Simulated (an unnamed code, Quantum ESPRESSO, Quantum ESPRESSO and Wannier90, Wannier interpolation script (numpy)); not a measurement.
# Berry curvature and Hall response of free-standing square Ni monolayer, spacing 2.356 A

Aim: the intrinsic anomalous Hall and Nernst conductivities of free-standing square Ni monolayer, spacing 2.356 A, and how far they are converged.

Method: PBEsol, plane waves, spinors with spin–orbit coupling; Wannier interpolation, in Quantum ESPRESSO and Wannier90.

## Step 1: The structure

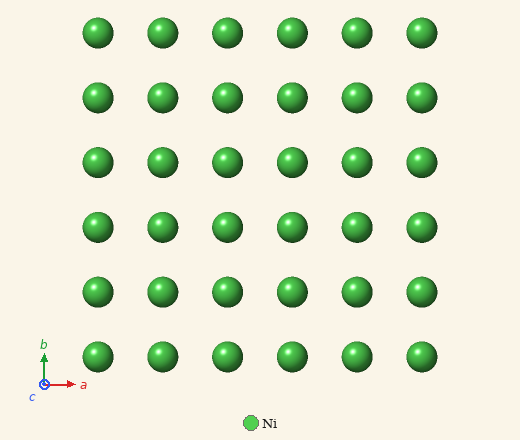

The cell as given, from above (nickel green). 5×5×1 cells are drawn. Some periodic images of atoms are drawn too.

The cell holds 1 atom: 1 Ni. Cell: a = 2.356 Å, b = 2.356 Å, c = 14.000 Å, α = 90.0°, β = 90.0°, γ = 90.0°. model lattice. Vacuum lies along c.

 

## Step 2: Self-consistent run

Without spin–orbit coupling the anomalous Hall conductivity of a collinear magnet vanishes, so the run uses two-component states. It also sets the energy scale for the windows of the Wannier step. With the coupling on, the direction of the moments lowers the symmetry and decides which components may be finite.

Starting order: parallel moments, majority spin along (0.00, 0.00, 1.00).

File scf.in:

```
&control
  calculation = 'scf', prefix = 'w', outdir = './tmp', pseudo_dir = './pseudo'
/
&system
  ibrav = 0, nat = 1, ntyp = 1
  ecutwfc = 83
  occupations = 'smearing', smearing = 'fd', degauss = 0.003675
  nbnd = 29
  noncolin = .true., lspinorb = .true.
  starting_magnetization(1) = 0.083, angle1(1) = 0.0000, angle2(1) = 0.0000
/
&electrons
  conv_thr = 1e-09, mixing_beta = 0.4, mixing_mode = 'local-TF', electron_maxstep = 100
/
CELL_PARAMETERS angstrom
 2.35600000 0.00000000 0.00000000
 0.00000000 2.35600000 0.00000000
 0.00000000 0.00000000 14.00000000
ATOMIC_SPECIES
 Ni 1.0 Ni.upf
ATOMIC_POSITIONS crystal
 Ni 0.00000000 0.00000000 0.50000000
K_POINTS automatic
 12 12 1 0 0 0
```

On the command line:

```bash
> OMP_NUM_THREADS=1 mpirun -n 2 pw.x -nk 2 -in scf.in > scf.out
```

What it wrote:

```text
[excerpt: banner, timings and solver notes left out]
Program PWSCF v.7.5 starts
     bravais-lattice index     =            0
     lattice parameter (alat)  =       4.4522  a.u.
     unit-cell volume          =     524.4151 (a.u.)^3
     number of atoms/cell      =            1
     number of atomic types    =            1
     number of electrons       =        18.00
     number of Kohn-Sham states=           29
     kinetic-energy cutoff     =      83.0000  Ry
     charge density cutoff     =     332.0000  Ry
     scf convergence threshold =      1.0E-09
     mixing beta               =       0.4000
     number of iterations used =            8  local-TF  mixing
     Exchange-correlation= PBESOL
                           (   1   4  10   8   0   0   0)
     Noncollinear calculation with spin-orbit
     celldm(1)=   4.452195  celldm(2)=   0.000000  celldm(3)=   0.000000
     celldm(4)=   0.000000  celldm(5)=   0.000000  celldm(6)=   0.000000
     crystal axes: (cart. coord. in units of alat)
               a(1) = (   1.000000   0.000000   0.000000 )
               a(2) = (   0.000000   1.000000   0.000000 )
               a(3) = (   0.000000   0.000000   5.942275 )
     reciprocal axes: (cart. coord. in units 2 pi/alat)
               b(1) = (  1.000000  0.000000  0.000000 )
               b(2) = (  0.000000  1.000000  0.000000 )
               b(3) = (  0.000000  0.000000  0.168286 )
     PseudoPot. # 1 for Ni read from file:
     ./pseudo/Ni.upf
     Pseudo is Norm-conserving + core correction, Zval = 18.0
     Generated using ONCVPSP code by D. R. Hamann
     atomic species   valence    mass     pseudopotential
     Ni               18.00     1.00000     Ni( 1.00)
     16 Sym. Ops., with inversion, found
   Cartesian axes
     site n.     atom                  positions (alat units)
         1        Ni     tau(   1) = (   0.0000000   0.0000000   2.9711375  )
     number of k points=    28  Fermi-Dirac smearing, width (Ry)=  0.0037
                       cart. coord. in units 2pi/alat
        k(    1) = (   0.0000000   0.0000000   0.0000000), wk =   0.0069444
        k(    2) = (   0.0000000   0.0833333   0.0000000), wk =   0.0277778
        k(    3) = (   0.0000000   0.1666667   0.0000000), wk =   0.0277778
        k(    4) = (   0.0000000   0.2500000   0.0000000), wk =   0.0277778
        k(    5) = (   0.0000000   0.3333333   0.0000000), wk =   0.0277778
        k(    6) = (   0.0000000   0.4166667   0.0000000), wk =   0.0277778
        k(    7) = (   0.0000000  -0.5000000   0.0000000), wk =   0.0138889
        k(    8) = (   0.0833333   0.0833333   0.0000000), wk =   0.0277778
[... cut ...]
          k = 0.3333-0.5000 0.0000 (  6648 PWs)   bands (ev):
  -104.8818-103.8794 -66.8289 -66.2782 -64.9698 -64.1976 -63.8595 -63.7522
    -5.3778  -4.4608  -4.1900  -3.7508  -3.1842  -2.8946  -2.6409  -2.4727
    -2.0452  -1.6428   3.5176   3.6780   4.2536   4.4605   9.0568   9.1046
    10.3576  10.3833  12.4063  12.4599  12.4645
          k = 0.4167 0.4167 0.0000 (  6643 PWs)   bands (ev):
  -104.8792-103.8766 -66.8366 -66.2823 -64.9807 -64.2001 -63.8719 -63.7518
    -5.5691  -4.6569  -4.0727  -3.9481  -3.0581  -2.9071  -2.6338  -2.1966
    -1.8801  -1.2689   3.2527   3.3941   6.3945   6.5115   9.2593   9.2887
    10.9025  11.1129  12.0615  12.0986  13.0440
          k = 0.4167-0.5000 0.0000 (  6636 PWs)   bands (ev):
  -104.8776-103.8750 -66.8413 -66.2849 -64.9868 -64.2023 -63.8780 -63.7516
    -5.6596  -4.7464  -4.1058  -3.9578  -3.0830  -2.9181  -2.6050  -2.0012
    -1.8452  -1.0541   4.9026   5.0151   5.1523   5.2707  10.7622  10.8111
    11.5258  11.6977  11.7614  11.7996  11.8261
          k =-0.5000-0.5000 0.0000 (  6620 PWs)   bands (ev):
  -104.8760-103.8734 -66.8460 -66.2873 -64.9928 -64.2043 -63.8844 -63.7512
    -5.7559  -4.8443  -4.0995  -4.0052  -3.0732  -2.9611  -2.5715  -1.8059
    -1.7784  -0.7972   5.5699   5.6424   5.7474   5.8184  10.5549  10.7737
    10.8795  11.1059  12.0744  12.1274  13.0959
     the Fermi energy is    -1.8703 ev
!    total energy              =    -335.11696508 Ry
     estimated scf accuracy    <          5.8E-10 Ry
     smearing contrib. (-TS)   =      -0.00148030 Ry
     internal energy E=F+TS    =    -335.11548478 Ry
     The total energy is F=E-TS. E is the sum of the following terms:
     one-electron contribution =    -921.02682355 Ry
     hartree contribution      =     459.19077242 Ry
     xc contribution           =     -42.29283739 Ry
     ewald contribution        =     169.01340374 Ry
     total magnetization       =     0.00    -0.00     0.94 Bohr mag/cell
     absolute magnetization    =     1.03 Bohr mag/cell
     convergence has been achieved in  15 iterations
     XML data file, charge density, pseudopotentials, collected wavefunctions
     Called by init_run:
     Called by electrons:
     Called by c_bands:
     Called by *egterg:
     Called by h_psi:
                                        0.00s GPU  (    1163 calls)
     General routines
     Parallel routines
=------------------------------------------------------------------------------=
   JOB DONE.
=------------------------------------------------------------------------------=
=------------------------------------------------------------------------------=
   JOB DONE.
=------------------------------------------------------------------------------=
```

The job ended after 91 s (2 MPI ranks of Arm Neoverse V2, shared host).

This step gave:

- Fermi energy: -1.870 eV
- magnetization: 0, 0, 0.94 μB
- absolute magnetization: 1.03 μB

Spin moment in the sphere by atom:

| atom | x (μB) | y (μB) | z (μB) | size |
| --- | --- | --- | --- | --- |
| Ni1 | 0.000 | 0.000 | 0.974 | 0.974 |

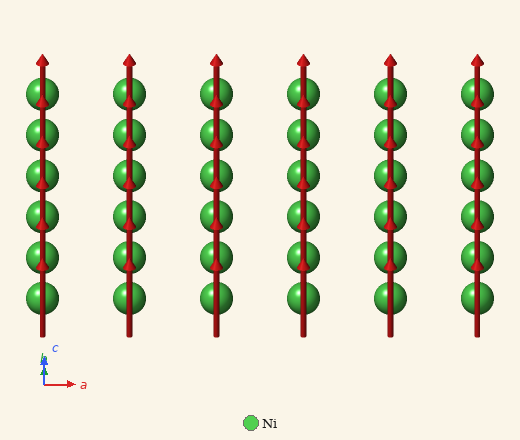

Spin moment in the sphere as arrows, the longest 0.974 μB. 5×5×1 cells are drawn. Some periodic images of atoms are drawn too.

The run ends ferromagnetic, in the typed pattern.

## Step 3: Reference path

A path that lies mostly off the mesh serves as the test of the interpolation.

File bands.in:

```
&control
  calculation = 'bands', prefix = 'w', outdir = './tmp', pseudo_dir = './pseudo', verbosity = 'low'
/
&system
  ibrav = 0, nat = 1, ntyp = 1
  ecutwfc = 83
  occupations = 'smearing', smearing = 'fd', degauss = 0.003675
  nbnd = 29
  noncolin = .true., lspinorb = .true.
  starting_magnetization(1) = 0.083, angle1(1) = 0.0000, angle2(1) = 0.0000
/
&electrons
  conv_thr = 1e-09, mixing_beta = 0.4, mixing_mode = 'local-TF', electron_maxstep = 100, diago_full_acc = .true.
/
CELL_PARAMETERS angstrom
 2.35600000 0.00000000 0.00000000
 0.00000000 2.35600000 0.00000000
 0.00000000 0.00000000 14.00000000
ATOMIC_SPECIES
 Ni 1.0 Ni.upf
ATOMIC_POSITIONS crystal
 Ni 0.00000000 0.00000000 0.50000000
K_POINTS crystal_b
4
 0.00000000 0.00000000 0.00000000 10
 0.00000000 0.50000000 0.00000000 10
 0.50000000 0.50000000 0.00000000 10
 0.00000000 0.00000000 0.00000000 10
```

On the command line:

```bash
> OMP_NUM_THREADS=1 mpirun -n 2 pw.x -nk 2 -in bands.in > bands.out
```

What it wrote:

```text
[excerpt: banner, timings and solver notes left out]
[banner, memory and clock lines left out]
     bravais-lattice index     =            0
     lattice parameter (alat)  =       4.4522  a.u.
     unit-cell volume          =     524.4151 (a.u.)^3
     number of atoms/cell      =            1
     number of atomic types    =            1
     number of electrons       =        18.00
     number of Kohn-Sham states=           29
     kinetic-energy cutoff     =      83.0000  Ry
     charge density cutoff     =     332.0000  Ry
     Exchange-correlation= PBESOL
[...]
-2.6857  -1.8966  -1.6605  -1.4017  -0.6290  -0.5682   3.0784   3.1074
     4.1046   4.1581   4.6049   4.6057   7.5166
          k = 0.0000 0.0000 0.0000 (  6733 PWs)   bands (ev):
  -104.9224-103.9210 -66.7017 -66.2146 -64.8022 -64.1328 -63.7591 -63.6866
    -7.3636  -7.2624  -5.3601  -4.5737  -3.7007  -3.1208  -2.8325  -2.7697
    -2.6383  -1.6851  -1.5859  -1.3495  -0.9373  -0.8795   2.9480   2.9764
     3.9608   4.0159   4.4774   4.4776   7.3718
     XML data file, pseudopotentials, collected wavefunctions
                                        0.00s GPU  (     839 calls)
                                        0.00s GPU  (     839 calls)
```

Run time: 45 s. Hardware: 2 MPI ranks; 90 s of CPU time.

## Step 4: Non-self-consistent run

This interface needs every point of a uniform mesh, without symmetry, and many empty states for the outer window.

File nscf.in:

```
&control
  calculation = 'nscf', prefix = 'w', outdir = './tmp', pseudo_dir = './pseudo', verbosity = 'low'
/
&system
  ibrav = 0, nat = 1, ntyp = 1
  ecutwfc = 83
  occupations = 'smearing', smearing = 'fd', degauss = 0.003675
  nbnd = 89
  noncolin = .true., lspinorb = .true.
  starting_magnetization(1) = 0.083, angle1(1) = 0.0000, angle2(1) = 0.0000
  nosym = .true., noinv = .true.
/
&electrons
  conv_thr = 1e-09, mixing_beta = 0.4, mixing_mode = 'local-TF', electron_maxstep = 100, diago_full_acc = .true.
/
CELL_PARAMETERS angstrom
 2.35600000 0.00000000 0.00000000
 0.00000000 2.35600000 0.00000000
 0.00000000 0.00000000 14.00000000
ATOMIC_SPECIES
 Ni 1.0 Ni.upf
ATOMIC_POSITIONS crystal
 Ni 0.00000000 0.00000000 0.50000000
K_POINTS crystal
36
 0.0000000000 0.0000000000 0.0000000000 0.02777778
 0.0000000000 0.1666666667 0.0000000000 0.02777778
 0.0000000000 0.3333333333 0.0000000000 0.02777778
 ... (the rest of the uniform mesh)
```

On the command line:

```bash
> OMP_NUM_THREADS=1 mpirun -n 2 pw.x -nk 2 -in nscf.in > nscf.out
```

What it wrote:

```text
[excerpt: banner, timings and solver notes left out]
[banner, memory and clock lines left out]
     bravais-lattice index     =            0
     lattice parameter (alat)  =       4.4522  a.u.
     unit-cell volume          =     524.4151 (a.u.)^3
     number of atoms/cell      =            1
     number of atomic types    =            1
     number of electrons       =        18.00
     number of Kohn-Sham states=           89
     kinetic-energy cutoff     =      83.0000  Ry
     charge density cutoff     =     332.0000  Ry
     Exchange-correlation= PBESOL
[...]
The potential is recalculated from file :
     ./tmp/w.save/charge-density
     Starting wfcs are   20 randomized atomic wfcs +   69 random wfcs
     Band Structure Calculation
MPI_ABORT was invoked on rank 1 in communicator MPI_COMM_WORLD
  Errorcode: 326
NOTE: invoking MPI_ABORT causes Open MPI to kill all MPI processes.
You may or may not see output from other processes, depending on
exactly when Open MPI kills them.
"abort". This may have caused other processes in the application to be
terminated by signals sent by prterun (as reported here).
"abort". This may have caused other processes in the application to be
terminated by signals sent by prterun (as reported here).
```

The job ended after 53 s (2 MPI ranks).

The run ended with an error.

## Step 5: Results

```json
{
 "Hall conductivities": "none obtained"
}
```

In words: No Hall value is taken from this chain: it ended before the sums over the zone.

[Logs and program files are shortened in this print: banners, set-up blocks, solver, clock and traceback lines can be left out without a mark of their own.]

[Logs are printed without paths, hosts, clocks, repeated set-up lines and the standing remarks that a program may print on its own settings, such as how far it seeks lower states.]

[Hosts, paths, dates, database ids (printed as entryN), source tags and the programs' standing remarks are cut or masked in the printed files.]

[Where a cell is said to come from a database of computed structures, the database is the Materials Project.]

[Lattice constants of own cells that a recipe calls measured were typed without a cited source.]
